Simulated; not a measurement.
# Electron bands of 1T-SnSe₂ monolayer

1T-SnSe₂ monolayer; a = 3.825 Å in the plane. The bands below were computed with PBE (a plane-wave cutoff of 420 eV and 12 × 12 × 1 k-points). Zero is the top of the valence band.

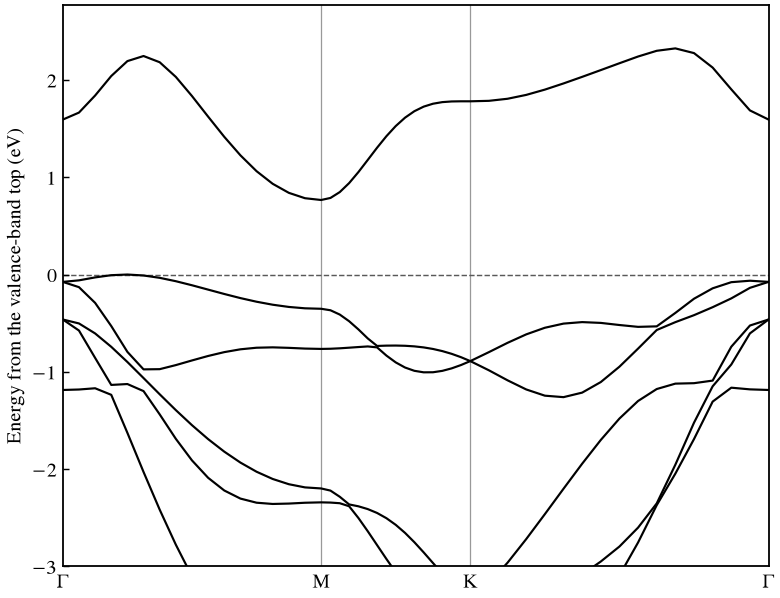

Along this path the valence-band top lies between Γ and M (about 25 % of the way from Γ) and the conduction-band bottom at M. The gap between them is 0.77 eV and indirect; the smallest vertical gap is 1.12 eV, at M. Spin–orbit coupling is left out.

Measured cost: 9.8 s on 2 threads of Intel Xeon Platinum 8488C (Sapphire Rapids), shared host (SCF, bands and DOS, PBE-D3(BJ), SnSe2, 3 atoms, k-mesh 12×12×1, cutoff 420 eV).
